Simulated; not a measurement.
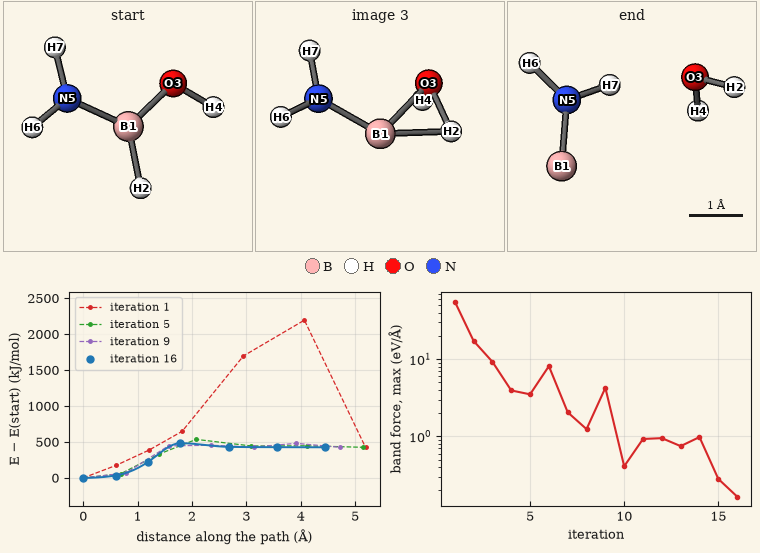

A nudged-elastic-band calculation for BNH₄O. Images are numbered from 0 (start) to 6 (end). The plot follows the band through its iterations. The picture is a ball-and-stick view, seen at a tilt.

Method: RKS BHLYP-D4/def2-SVP.

Input
```yaml
crystal:
  periodic: [false, false, false]
  atoms:
    - { symbol: B, position_ang: [0.088026, -0.242888, 0.097751] }
    - { symbol: H, position_ang: [0.017755, -0.610607, 1.243728] }
    - { symbol: O, position_ang: [1.289585, -0.077531, -0.518945] }
    - { symbol: H, position_ang: [2.032121, -0.277998, 0.04044] }
    - { symbol: "N", position_ang: [-1.083486, 0.017513, -0.612511] }
    - { symbol: H, position_ang: [-1.996977, -0.085709, -0.214776] }
    - { symbol: H, position_ang: [-1.074523, 0.32532, -1.568887] }
basis:
  gaussian: { orbitals: def2-SVP }
hamiltonian:
  xc: { name: BHLYP }
  dispersion: d4
neb:
  order_check: false
  images: 5
  f_tol: 0.2
  max_iterations: 60
  final_atoms:
    - { symbol: B, position_ang: [-1.67869325, -1.50889843, -0.65038048] }
    - { symbol: H, position_ang: [1.42271744, -0.02669465, 1.15608194] }
    - { symbol: O, position_ang: [1.3317598, 0.31363274, 0.26698214] }
    - { symbol: H, position_ang: [1.95199283, -0.19169051, -0.25699582] }
    - { symbol: "N", position_ang: [-1.34879692, -0.19163813, -0.67915914] }
    - { symbol: H, position_ang: [-1.97907151, 0.52805693, -0.99948857] }
    - { symbol: H, position_ang: [-0.42740739, 0.12533204, -0.37024008] }
  initial_path:
    images:
      - { positions_ang: [[0.088026, -0.242888, 0.097751], [0.017755, -0.610607, 1.243728], [1.289585, -0.077531, -0.518945], [2.032121, -0.277998, 0.04044], [-1.083486, 0.017513, -0.612511], [-1.996977, -0.085709, -0.214776], [-1.074523, 0.32532, -1.568887]] }
      - { positions_ang: [[0.06018923, -0.16121284, 0.06398216], [0.25150413, -0.40360278, 1.22541178], [1.39582043, -0.06435153, -0.3020652], [1.98201222, -0.51898592, 0.02621897], [-1.16913433, 0.01854962, -0.66625115], [-2.00821357, -0.31544285, -0.36118934], [-1.2396771, 0.49314632, -1.51930723]] }
      - { positions_ang: [[0.03235247, -0.07953768, 0.03021332], [0.48525325, -0.19659857, 1.20709556], [1.50205585, -0.05117206, -0.08518539], [1.93190343, -0.75997385, 0.01199795], [-1.25478267, 0.01958623, -0.7199913], [-2.01945014, -0.54517671, -0.50760269], [-1.40483119, 0.66097263, -1.46972745]] }
      - { positions_ang: [[0.0045157, 0.00213747, -0.00355552], [0.71900238, 0.01040565, 1.18877935], [1.60829128, -0.03799259, 0.13169441], [1.88179465, -1.00096177, -0.00222308], [-1.340431, 0.02062285, -0.77373145], [-2.03068671, -0.77491056, -0.65401603], [-1.56998529, 0.82879895, -1.42014768]] }
      - { positions_ang: [[-0.55655395, -0.50154116, -0.21916384], [0.95357406, -0.00196112, 1.17788021], [1.51611412, 0.07921585, 0.17679032], [1.90519404, -0.73120468, -0.08714733], [-1.34321964, -0.05013081, -0.74220734], [-2.01348164, -0.34058807, -0.76917354], [-1.18912599, 0.59430998, -1.07017848]] }
      - { positions_ang: [[-1.1176236, -1.00521979, -0.43477216], [1.18814575, -0.01432789, 1.16698108], [1.42393696, 0.1964243, 0.22188623], [1.92859344, -0.46144759, -0.17207157], [-1.34600828, -0.12088447, -0.71068324], [-1.99627657, 0.09373443, -0.88433106], [-0.80826669, 0.35982101, -0.72020928]] }
      - { positions_ang: [[-1.67869325, -1.50889843, -0.65038048], [1.42271744, -0.02669465, 1.15608194], [1.3317598, 0.31363274, 0.26698214], [1.95199283, -0.19169051, -0.25699582], [-1.34879692, -0.19163813, -0.67915914], [-1.97907151, 0.52805693, -0.99948857], [-0.42740739, 0.12533204, -0.37024008]] }
```

Command:
```bash
dft run input.yaml --threads 1 --pin off --max-ram 2048MiB --backend cpu --events-out ev --progress --plain --runs-dir out
```

Did the band converge, and can the barrier be trusted?

The run is converged, with reservations. The band converged in 16 iterations. The largest component of the band force went from 56 to 0.17 eV/Å. The climbing image converged on the top of the path. Its curvatures weren't checked. The force threshold is loose. The first iteration put the highest image at 2195.7 kJ/mol. The energy climbs by 483.6 kJ/mol to image 3 and then falls by 57.3 kJ/mol, so the end point sits at +426.3 kJ/mol.

The BHLYP-D4/def2-SVP path search behind this (7 atoms in its input) took 1.9 min on one thread of Arm Neoverse V1, with a peak memory of 0.11 GiB. The host was shared, so the time is rough. The program was a development build.
